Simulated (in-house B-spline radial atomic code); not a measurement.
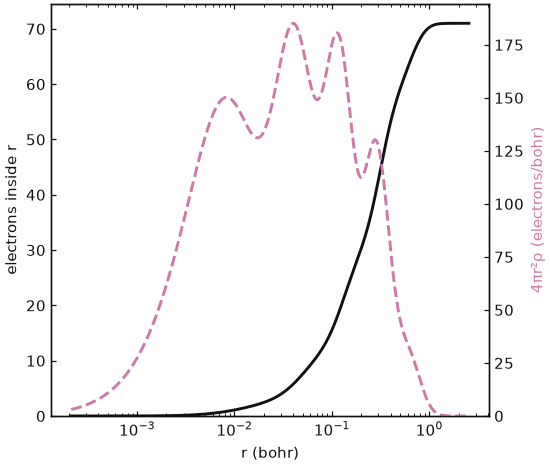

System: Am²⁴⁺ (Z = 95, 71 electrons), configuration [Xe] 4f14 5d3 (open shells shared over both j by 2j + 1). Computed with an in-house B-spline radial code: Dirac-Coulomb BLYP, spherical fractional occupations, Fermi nucleus, basis-set limit.

```
Z = 95
electrons = 71.0
configuration = [Xe] 4f14 5d3
hamiltonian = dirac
method = b88,lyp
spin_polarised = False
nucleus = fermi
rms_radius = 5.9048
mass_number = 243
atomic_mass = 243.061379889
speed_of_light = 137.035999084
```

The plot shows the number of electrons inside radius r (solid) and the radial density 4πr²ρ (dashed).

Read the plot.

The count levels off at 71 electrons. Half of them lie within 0.245 bohr, 90 % within 0.629 bohr and 99 % within 1.01 bohr. The radial density has minima at 0.017, 0.071 and 0.20 bohr, where the count stands at 2.1, 10.8 and 30.1; these part the shells that the density resolves.

The run behind this took 2.2 s (wall time) on one thread (processor not recorded).
